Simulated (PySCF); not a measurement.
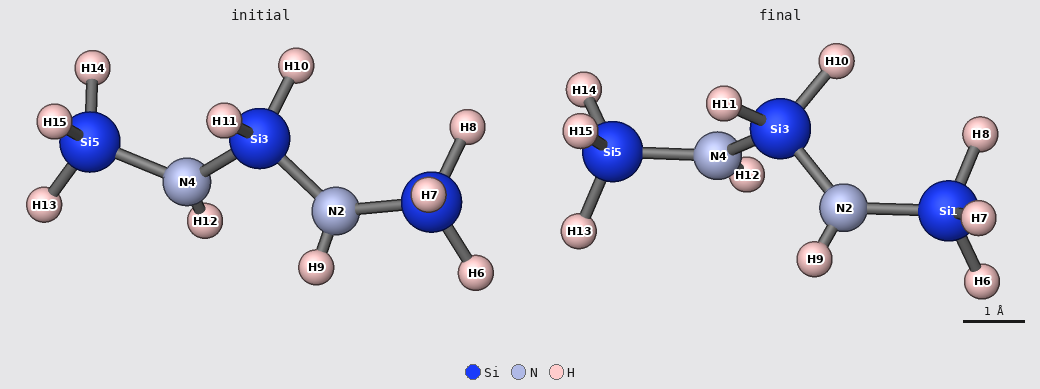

The structure of Si3N2H10 before (left) and after (right) a relaxation, at one scale.

Style: ball-and-stick. Shown at a tilt.

The start comes from GFN2-xTB. Its atoms were then displaced at random by about 0.01 Å.

Method: PBE0-D3(BJ)/def2-SVP geometry optimisation, gas phase in PySCF. 

Summarise the run.

Answer. H12 moves most after the best rigid fit: 0.95 Å. By element the largest moves are H 0.95 Å, N 0.55 Å, Si 0.19 Å. Among the contacts that change: Si1–H6 1.444 → 1.497 Å, Si3–N4 1.688 → 1.738 Å, Si1–H7 1.455 → 1.497 Å, Si5–H13 1.461 → 1.497 Å. Among the angles between lasting bonds that change: N2–Si3–N4 104.1° → 111.8°, N2–Si1–H6 105.7° → 111.1°, H6–Si1–H7 112.1° → 107.0°. Among other motions, groups turn about N2–Si3 by about 40°, Si3–N4 by about 40°, N4–Si5 by about 35°. The energy falls by 0.353 eV in 18 geometry steps.

Time and hardware: the PBE0-D3(BJ)/def2-SVP geometry optimisation behind this (15 atoms in its input) took 3.7 min (wall time) on one thread of Arm Neoverse N1, with a peak memory of 0.5 GiB. The host was shared, so the time is rough.
